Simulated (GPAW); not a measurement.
# Eigenchannels: Ti chain with two O atoms in line

The transmission of a Ti chain with two O atoms in line is taken apart here into eigenchannels, independent ways through the junction (PBE in GPAW, DZP basis). They are numbered by size at each energy, so that one number can stand for different waves at different energies. Both spins are treated alike.

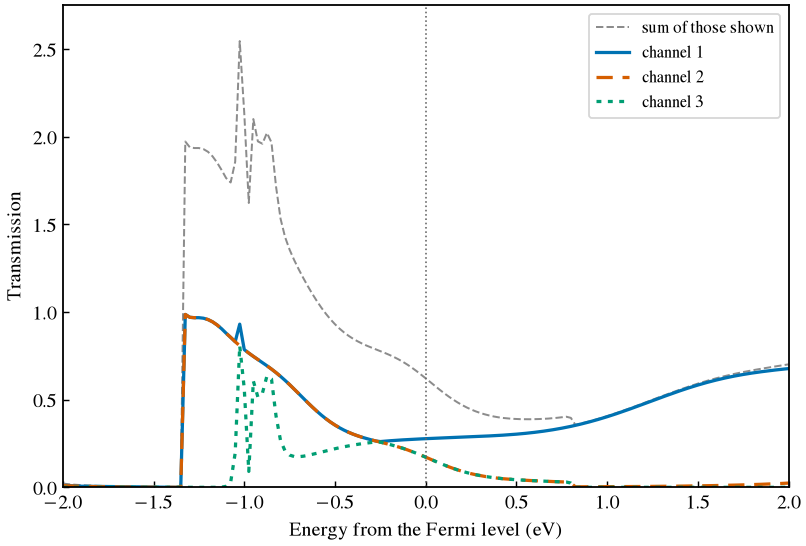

At the Fermi level channel 1, channel 2 and channel 3 pass 0.28, 0.17 and 0.17 of an electron wave for each spin. In this window channel 2 passes more than a tenth only between −1.32 and 0.15 eV. The leads are straight, evenly spaced chains, which a free chain of such atoms needn't be.

Values given without a source come from calculations.

Run time: 6.3 min on 1 thread of Arm Neoverse V1, shared host (GPAW, transmission, PBE, LCAO, Ti8O, 18 atoms, k-mesh 1×1×2, basis dzp, transverse mesh 1×1).
